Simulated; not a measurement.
## Run report: BNH4Cl, geometry relaxation (part 1 of 2)

The run: geometry relaxation of BNH4Cl, multiplicity 2. Method and program: UKS PBE/6-31G*.

The run did not end well. The input holds or restrains some coordinates. It belongs to a series of runs on one base structure; here: pulled along the bonds that form and break, towards end B.

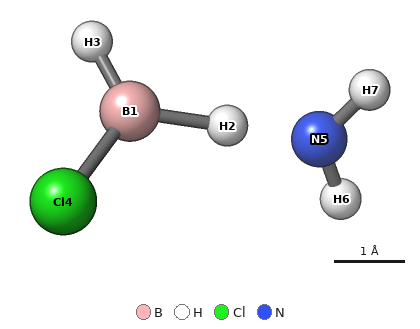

**Figure 1.** The input geometry (ball-and-stick view, seen at a tilt; atoms are numbered from 1 in the order of the input).

## Input file
```yaml
crystal:
  periodic: [false, false, false]
  atoms:
    - { symbol: B, position_ang: [0.0, 0.0, 0.0] }
    - { symbol: H, position_ang: [0.0, 0.0, 1.44] }
    - { symbol: H, position_ang: [1.0305, 0.0, -0.595] }
    - { symbol: Cl, position_ang: [-1.6108, 0.0, -0.93] }
    - { symbol: "N", position_ang: [0.0, 0.0, 2.8] }
    - { symbol: H, position_ang: [-0.496, -0.7725, 3.33] }
    - { symbol: H, position_ang: [0.496, 0.7725, 3.33] }
magnetization:
  spin_polarized: true
  initial_magnetization: 1
basis:
  gaussian: { orbitals: "6-31G*" }
hamiltonian:
  xc: pbe
relax:
  f_tol: 0.15
  max_steps: 25
  restrain:
    - { distance: [1, 4], at: 1.06, k: 30.0 }
    - { distance: [0, 1], at: 2.39, k: 30.0 }
output:
  orbitals: {}
```

Hardware: 1 thread of Arm Neoverse V1, 24 GiB of memory available, shared host.

Run as:
```bash
dft run input.yaml --threads 1 --pin off --max-ram 2048MiB --backend cpu --events-out ev --progress --plain --runs-dir out
```

## What the program printed
```
The last accepted step is kept in [file] (removed where the run ends without a failure and the disk answers)
Engine: dft, aarch64-unknown-linux-gnu
Functional definition: PBE
  parameter kappa = 0.804
  parameter beta = 0.06672455060314922
  exchange = pbe_x(kappa = kappa, mu = beta*pi^2/3)
  correlation = pbe_c(beta = beta)
732 factors; their error is unknown
mean field evaluation 1: about -14733.7516 eV, gradient 4.3e1 eV
mean field evaluation 2: about -14634.8792 eV, gradient 1.0e2 eV
mean field evaluation 4: about -14738.2835 eV, gradient 2.3e1 eV
mean field evaluation 8: about -14742.0818 eV, gradient 2.4e0 eV
mean field evaluation 16: about -14742.0850 eV, gradient 1.6e-1 eV
mean field evaluation 32: about -14742.0851 eV, gradient 8.6e-6 eV
mean field evaluation 64: about -14742.0596 eV, gradient 2.1e-1 eV
mean field -14742.08513389 eV, -541.7616361264 hartree, gradient 8.6e-6 eV, S^2 0.753918; 7 other end points of the search recorded, 0 dependent functions left out
the calculation of the forces begins
reference -14742.08515883 eV, -541.7616370429 hartree; 17, 16 occupied and 40, 41 virtual orbitals, 732 factors
relax step   1: F+E_penalty+E_count = -14742.08513389 eV  Δ(F+E_penalty+E_count) = +0.000e0 eV  max|allowed force component| = 2.233e0 eV/Å  E_restraint = 14.88750000 eV  max|allowed force component, restraints' pulls added| = 3.890e1 eV/Å  Δτ_max = 0.0000 Å  (166 SCF iters, accepted)
  distance H 1 - N 4 = 1.3600 Å
  distance B 0 - H 1 = 1.4400 Å
these checks for a lower state are left out or cut short: starts, cluster_reference, orbital_swaps, neighbouring_geometries, increment
732 factors; their error is unknown
mean field -14742.69823885 eV, -541.7841673179 hartree, gradient 7.5e-6 eV, S^2 0.756312; 0 other end points of the search recorded, 0 dependent functions left out
[... from here on the field's lines of each further geometry are left out, up to the last ...]
relax step   2: F+E_penalty+E_count = -14742.69823885 eV  Δ(F+E_penalty+E_count) = -6.131e-1 eV  max|allowed force component| = 2.957e0 eV/Å  E_restraint = 5.58207744 eV  max|allowed force component, restraints' pulls added| = 2.409e1 eV/Å  Δτ_max = 0.1961 Å  (42 SCF iters, accepted)
relax step   3: F+E_penalty+E_count = -14742.94127328 eV  Δ(F+E_penalty+E_count) = -2.430e-1 eV  max|allowed force component| = 3.053e0 eV/Å  E_restraint = 1.12166104 eV  max|allowed force component, restraints' pulls added| = 6.537e0 eV/Å  Δτ_max = 0.1949 Å  (35 SCF iters, accepted)
relax step   4: F+E_penalty+E_count = -14742.57453036 eV  Δ(F+E_penalty+E_count) = +3.667e-1 eV  max|allowed force component| = 7.339e0 eV/Å  E_restraint = 0.00998030 eV  max|allowed force component, restraints' pulls added| = 8.113e0 eV/Å  Δτ_max = 0.1903 Å  (29 SCF iters, accepted)
relax step   5: F+E_penalty+E_count = -14742.95977566 eV  Δ(F+E_penalty+E_count) = -3.852e-1 eV  max|allowed force component| = 4.542e0 eV/Å  E_restraint = 0.00467882 eV  max|allowed force component, restraints' pulls added| = 5.047e0 eV/Å  Δτ_max = 0.2000 Å  (35 SCF iters, accepted)
relax step   6: F+E_penalty+E_count = -14743.21401373 eV  Δ(F+E_penalty+E_count) = -2.542e-1 eV  max|allowed force component| = 1.616e0 eV/Å  E_restraint = 0.00476769 eV  max|allowed force component, restraints' pulls added| = 1.616e0 eV/Å  Δτ_max = 0.1954 Å  (35 SCF iters, accepted)
relax step   7: F+E_penalty+E_count = -14743.33103899 eV  Δ(F+E_penalty+E_count) = -1.170e-1 eV  max|allowed force component| = 1.547e0 eV/Å  E_restraint = 0.00035868 eV  max|allowed force component, restraints' pulls added| = 1.547e0 eV/Å  Δτ_max = 0.1970 Å  (33 SCF iters, accepted)
relax step   8: F+E_penalty+E_count = -14743.49169838 eV  Δ(F+E_penalty+E_count) = -1.607e-1 eV  max|allowed force component| = 5.974e-1 eV/Å  E_restraint = 0.00116136 eV  max|allowed force component, restraints' pulls added| = 3.547e-1 eV/Å  Δτ_max = 0.1829 Å  (31 SCF iters, accepted)
relax step   9: F+E_penalty+E_count = -14743.51066237 eV  Δ(F+E_penalty+E_count) = -1.896e-2 eV  max|allowed force component| = 4.347e-1 eV/Å  E_restraint = 0.00217652 eV  max|allowed force component, restraints' pulls added| = 1.170e-1 eV/Å  Δτ_max = 0.2000 Å  (34 SCF iters, accepted)
relax step  10: F+E_penalty+E_count = -14743.48889583 eV  Δ(F+E_penalty+E_count) = +2.177e-2 eV  max|allowed force component| = 1.244e0 eV/Å  E_restraint = 0.00510360 eV  max|allowed force component, restraints' pulls added| = 1.607e0 eV/Å  Δτ_max = 0.1925 Å  (31 SCF iters, rejected (line search))
relax step  11: F+E_penalty+E_count = -14743.51387554 eV  Δ(F+E_penalty+E_count) = -3.213e-3 eV  max|allowed force component| = 4.763e-1 eV/Å  E_restraint = 0.00164010 eV  max|allowed force component, restraints' pulls added| = 2.108e-1 eV/Å  Δτ_max = 0.0937 Å  (30 SCF iters, accepted)
relax step  12: F+E_penalty+E_count = -14743.52526822 eV  Δ(F+E_penalty+E_count) = -1.139e-2 eV  max|allowed force component| = 4.823e-1 eV/Å  E_restraint = 0.00175441 eV  max|allowed force component, restraints' pulls added| = 1.706e-1 eV/Å  Δτ_max = 0.0999 Å  (29 SCF iters, accepted)
relax step  13: F+E_penalty+E_count = -14743.52492049 eV  Δ(F+E_penalty+E_count) = +3.477e-4 eV  max|allowed force component| = 8.996e-1 eV/Å  E_restraint = 0.00035224 eV  max|allowed force component, restraints' pulls added| = 9.988e-1 eV/Å  Δτ_max = 0.1477 Å  (34 SCF iters, accepted)
relax step  14: F+E_penalty+E_count = -14743.55277296 eV  Δ(F+E_penalty+E_count) = -2.785e-2 eV  max|allowed force component| = 9.105e-1 eV/Å  E_restraint = 0.00005470 eV  max|allowed force component, restraints' pulls added| = 9.398e-1 eV/Å  Δτ_max = 0.1946 Å  (33 SCF iters, accepted)
relax step  15: F+E_penalty+E_count = -14743.59248838 eV  Δ(F+E_penalty+E_count) = -3.972e-2 eV  max|allowed force component| = 8.108e-1 eV/Å  E_restraint = 0.00085806 eV  max|allowed force component, restraints' pulls added| = 6.404e-1 eV/Å  Δτ_max = 0.1947 Å  (33 SCF iters, accepted)
relax step  16: F+E_penalty+E_count = -14743.61596314 eV  Δ(F+E_penalty+E_count) = -2.347e-2 eV  max|allowed force component| = 1.056e0 eV/Å  E_restraint = 0.00100117 eV  max|allowed force component, restraints' pulls added| = 1.193e0 eV/Å  Δτ_max = 0.1949 Å  (31 SCF iters, accepted)
relax step  17: F+E_penalty+E_count = -14743.67054702 eV  Δ(F+E_penalty+E_count) = -5.458e-2 eV  max|allowed force component| = 8.427e-1 eV/Å  E_restraint = 0.00150944 eV  max|allowed force component, restraints' pulls added| = 6.837e-1 eV/Å  Δτ_max = 0.1925 Å  (34 SCF iters, accepted)
relax step  18: F+E_penalty+E_count = -14743.69487745 eV  Δ(F+E_penalty+E_count) = -2.433e-2 eV  max|allowed force component| = 9.762e-1 eV/Å  E_restraint = 0.00009947 eV  max|allowed force component, restraints' pulls added| = 9.624e-1 eV/Å  Δτ_max = 0.1950 Å  (30 SCF iters, accepted)
relax step  19: F+E_penalty+E_count = -14743.70907130 eV  Δ(F+E_penalty+E_count) = -1.419e-2 eV  max|allowed force component| = 8.237e-1 eV/Å  E_restraint = 0.00175325 eV  max|allowed force component, restraints' pulls added| = 7.227e-1 eV/Å  Δτ_max = 0.1948 Å  (30 SCF iters, accepted)
relax step  20: F+E_penalty+E_count = -14743.72932762 eV  Δ(F+E_penalty+E_count) = -2.026e-2 eV  max|allowed force component| = 6.332e-1 eV/Å  E_restraint = 0.00691268 eV  max|allowed force component, restraints' pulls added| = 4.500e-1 eV/Å  Δτ_max = 0.1121 Å  (30 SCF iters, accepted)
relax step  21: F+E_penalty+E_count = -14743.74716314 eV  Δ(F+E_penalty+E_count) = -1.784e-2 eV  max|allowed force component| = 5.507e-1 eV/Å  E_restraint = 0.01093462 eV  max|allowed force component, restraints' pulls added| = 2.579e-1 eV/Å  Δτ_max = 0.1219 Å  (31 SCF iters, accepted)
relax step  22: F+E_penalty+E_count = -14743.75822568 eV  Δ(F+E_penalty+E_count) = -1.106e-2 eV  max|allowed force component| = 7.420e-1 eV/Å  E_restraint = 0.00589512 eV  max|allowed force component, restraints' pulls added| = 3.795e-1 eV/Å  Δτ_max = 0.1577 Å  (31 SCF iters, accepted)
relax step  23: F+E_penalty+E_count = -14743.76949164 eV  Δ(F+E_penalty+E_count) = -1.127e-2 eV  max|allowed force component| = 7.497e-1 eV/Å  E_restraint = 0.00645141 eV  max|allowed force component, restraints' pulls added| = 4.647e-1 eV/Å  Δτ_max = 0.0605 Å  (31 SCF iters, accepted)
the calculation of the forces begins
reference -14743.78450054 eV, -541.8240866989 hartree; 17, 16 occupied and 40, 41 virtual orbitals, 732 factors
relax step  24: F+E_penalty+E_count = -14743.78447609 eV  Δ(F+E_penalty+E_count) = -1.498e-2 eV  max|allowed force component| = 1.665e0 eV/Å  E_restraint = 0.00073219 eV  max|allowed force component, restraints' pulls added| = 1.633e0 eV/Å  Δτ_max = 0.1705 Å  (30 SCF iters, accepted)
  distance H 1 - N 4 = 1.0587 Å
  distance B 0 - H 1 = 2.3831 Å
these checks for a lower state are left out or cut short: starts, cluster_reference, orbital_swaps, neighbouring_geometries, increment
732 factors; their error is unknown
mean field -14744.04444255 eV, -541.8336393914 hartree, gradient 9.9e-6 eV, S^2 0.751937; 0 other end points of the search recorded, 0 dependent functions left out
the calculation of the forces begins
reference -14744.04446685 eV, -541.8336402843 hartree; 17, 16 occupied and 40, 41 virtual orbitals, 732 factors
relax step  25: F+E_penalty+E_count = -14744.04444255 eV  Δ(F+E_penalty+E_count) = -2.600e-1 eV  max|allowed force component| = 2.601e0 eV/Å  E_restraint = 0.02603177 eV  max|allowed force component, restraints' pulls added| = 3.573e0 eV/Å  Δτ_max = 0.1945 Å  (35 SCF iters, accepted)
  distance H 1 - N 4 = 1.1015 Å
  distance B 0 - H 1 = 2.3866 Å
```

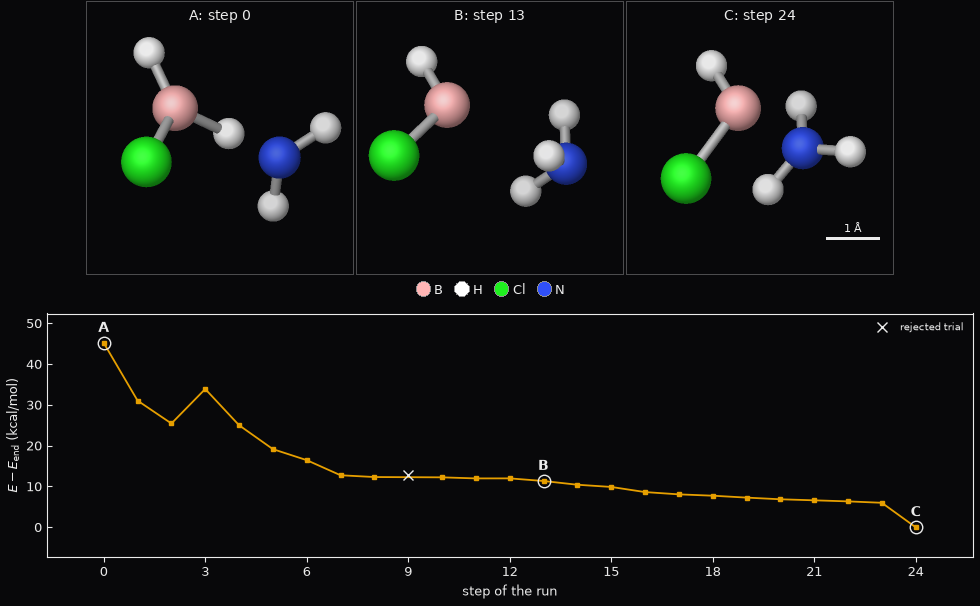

**Figure 2.** Frames of the restrained relaxation (ball-and-stick view, seen at a tilt) above the curves, on which the letters mark them (the first geometry is step 0 here and step 1 in the log).

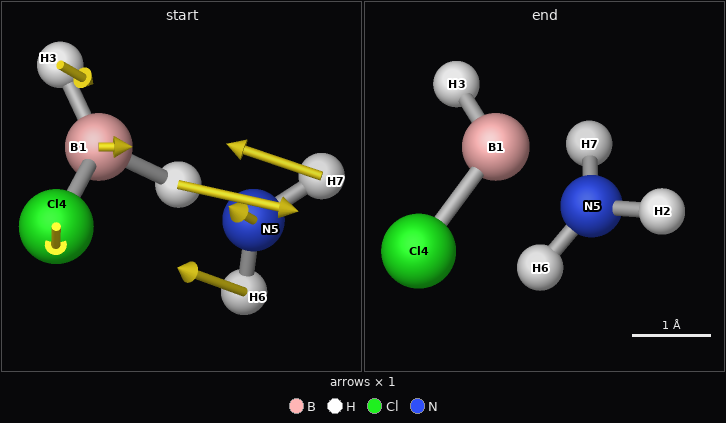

**Figure 3.** Before (left) and after (right) the restrained relaxation, at one scale (ball-and-stick view, seen at a tilt). The yellow arrows give the displacements, at true length. The relaxation stopped without meeting its thresholds, so the last structure isn't shown to be converged. The atom that moves furthest after the best rigid fit is H2 (1.62 Å). Largest moves by element: H 1.62 Å, Cl 0.92 Å, N 0.58 Å, B 0.44 Å. Among the contacts that change: B1–H2 1.440 → 2.387 Å, H2–N5 1.360 → 1.102 Å, B1–Cl4 1.860 → 1.788 Å, N5–H6 1.060 → 1.037 Å. Among the angles that change: H6–N5–H7 120.0° → 122.3°. After 24 geometry steps the energy has fallen by 45.2 kcal/mol. The largest force component goes from 2.2 to 2.6 eV/Å. The line search rejected the trial step at point 9 (counted from 0) and went back. (Atoms are counted from 1 in the order of the input.)

The PBE/6-31G* relaxation behind this (7 atoms in its input) lasted 56 s of wall time on one thread of Arm Neoverse V1. The machine was shared with other jobs. The program was a development build.
